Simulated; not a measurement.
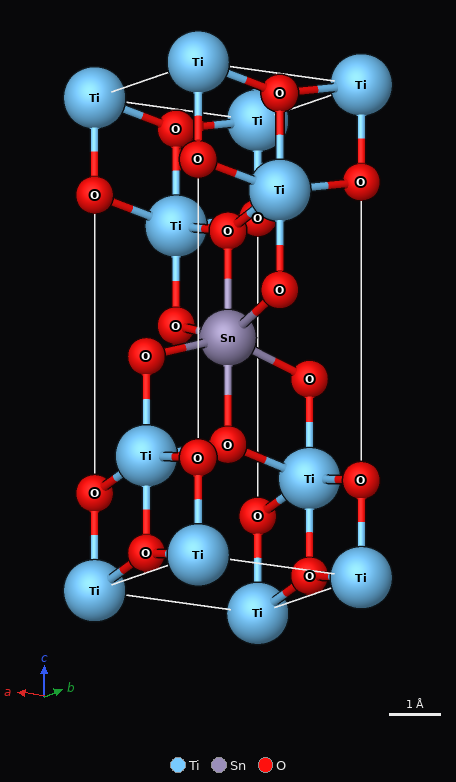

Figure 1. The structure as given in the input (ball-and-stick view of the cell of the calculation, seen at an oblique angle).

Geometry relaxation of Ti3SnO8

Ti3SnO8 (P-4m2, 12 atoms in the cell), set up with DFT, PBE, plane waves, PAW.

The structure was made by a generator, so it may or may not be a known phase.

**Input**
```yaml
crystal:
  lattice:
    - [3.8399308733, 0.0, 0.0]
    - [0.0, 3.8399308733, 0.0]
    - [0.0, 0.0, 10.0383875923]
  atoms:
    - { symbol: Ti, position: [0.0, 0.0, 0.0], spin: 2.0 }
    - { symbol: Ti, position: [0.0, 0.5, 0.2372331813] }
    - { symbol: Ti, position: [0.5, 0.0, 0.7627668187] }
    - { symbol: Sn, position: [0.5, 0.5, 0.5] }
    - { symbol: O, position: [0.0, 0.0, 0.1974135499] }
    - { symbol: O, position: [0.5, 0.5, 0.7167868234] }
    - { symbol: O, position: [0.0, 0.5, 0.4390822249] }
    - { symbol: O, position: [0.5, 0.0, 0.9598713052] }
    - { symbol: O, position: [0.0, 0.5, 0.0401286948] }
    - { symbol: O, position: [0.5, 0.0, 0.5609177751] }
    - { symbol: O, position: [0.0, 0.0, 0.8025864501] }
    - { symbol: O, position: [0.5, 0.5, 0.2832131766] }
basis:
  ecutwfc: 420
kpoints:
  mp_grid: { grid: [8, 8, 4] }
hamiltonian:
  xc: pbe
scf:
  occupations: { method: fixed }
  max_iter: 60
output:
  forces: true
  eigenvalues: true
  stress: true
relax:
  adjacent_minimum: "off"
  f_tol: 0.001
  max_steps: 60
  cell: { stress_tol: 0.01 }
```

Command:
```bash
dft run input.yaml --threads 4 --pin off --max-ram 8192MiB --backend cpu --events-out ev --progress --plain --runs-dir out
```

**What the program printed**
```
Error: inconsistent input (magnetization.spin_polarized): false but per-atom `spin:`, `per_species`, `initial_magnetization`, `magnetic_field`, or `spin_locking` is set
```

**What the run reported**

| quantity | value |
| --- | --- |
| outcome | refused by the program |
| space group (tolerance 0.01 Å) | P-4m2 (115) |
| hardware | 4 threads of Intel Xeon (Granite Rapids), 192 GiB of memory available, shared host |

**Diagnosis**

The input was spoiled on purpose: a moment without spin polarisation (`magnetization` and `crystal.atoms[0].spin`). The program refused the input: “inconsistent input (magnetization.spin_polarized): false but per-atom `spin:`, `per_species`, `initial_magnetization`, `magnetic_field`, or `spin_locking` is set”

Timing: the run behind this (12 atoms in its input) lasted 0.03 s of wall time on 4 threads of Intel Xeon 6975P-C (Granite Rapids). The machine was shared, so the time is rough. The program was a development build.
